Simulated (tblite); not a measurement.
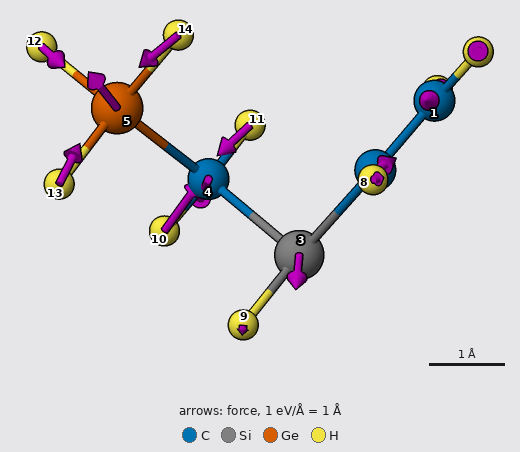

Starting geometry of C3H9GeSi (multiplicity 2) with the computed forces as purple arrows. The picture is a ball-and-stick view, seen at a tilt.

The calculation used tblite, GFN2-xTB geometry optimisation, gas phase. 

What follows when this structure is relaxed?

Answer. It isn't relaxed: the largest force vector, on a C atom, is 1.43 eV/Å. The final displacements have little in common with the starting forces (cosine between the two patterns 0.16). The atom that moves furthest after the best rigid fit is an H atom (1.13 Å). By element the largest moves are H 1.13 Å, C 0.34 Å, Ge 0.19 Å, Si 0.16 Å. Near-neighbour distances that change, for instance: Ge–H 1.561 → 1.493 Å, C–H 1.125 → 1.090 Å, C–Ge 1.933 → 1.966 Å, C–Si 1.875 → 1.899 Å. Among the angles between lasting bonds that change: C–Si–C 109.3° → 116.2°, C–Si–H 109.4° → 114.9°, C–C–Si 120.8° → 125.0°. Among other motions, groups turn about C–Si by about 40°. After 115 geometry steps the energy has fallen by 26.8 kJ/mol.

Cost: the GFN2-xTB geometry optimisation behind this (14 atoms in its input) took 0.69 s of wall time on one thread of Arm Neoverse V1, with a peak memory of 0.18 GiB. The host was shared with other jobs.
